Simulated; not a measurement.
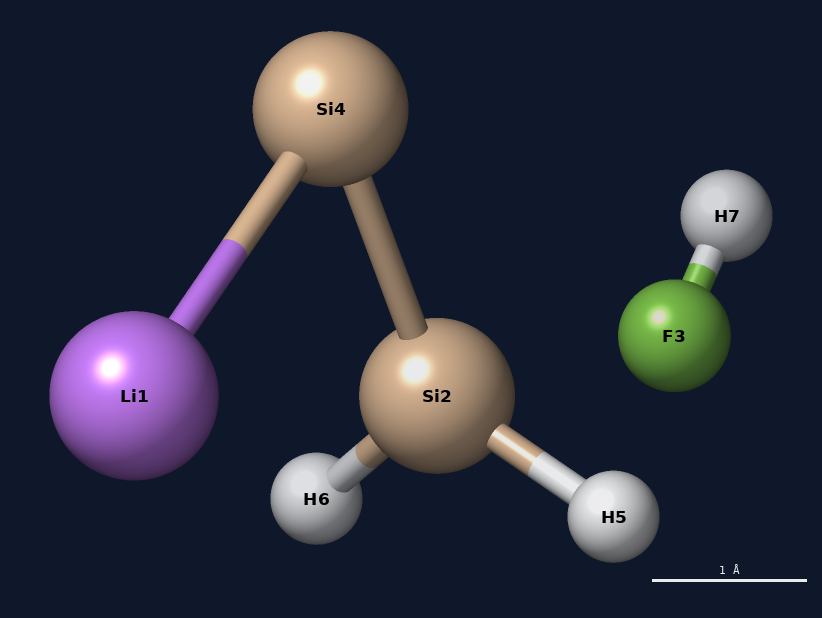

Numbered structure. State: charge +1, singlet. Computed geometry: PBE0-D4/def2-TZVP optimisation. No frequency run is at hand to confirm it as a minimum.

Give the bond lengths.

| bond | length (Å) |
| --- | --- |
| Li1–Si4 | 2.688 |
| Si2–Si4 | 2.231 |
| Si2–H5 | 1.483 |
| Si2–H6 | 1.483 |
| F3–H7 | 0.927 |

The PBE0-D4/def2-TZVP run behind this (7 atoms in its input) took 32 s (wall time) on 2 threads of Arm Neoverse V1. The host was shared with other jobs. The program was a development build.
